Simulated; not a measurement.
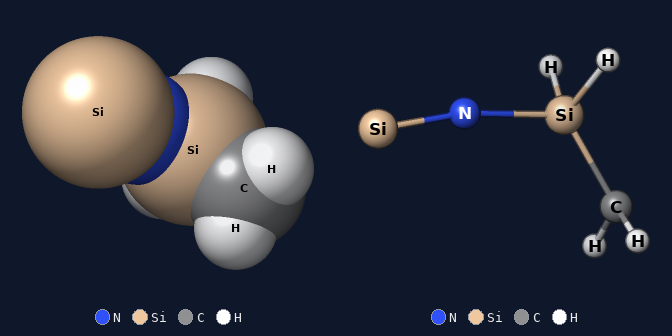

Both panels show the same species.

State: charge −1, singlet. The geometry was computed by an optimisation with PBE-D4/def2-SVPD. No frequency run is at hand to confirm it as a minimum.

Identify the structure.

It has 8 atoms: 1 carbon, 4 hydrogen, 1 nitrogen and 2 silicon (CH4NSi2(-)). The point group is Cs. Coordination, clear cases only: 1 Si tetrahedral.

Run time: the calculation behind this (8 atoms in its input) needed 16 s on 2 threads of Arm Neoverse V2. The host was shared, and the program was a development build.
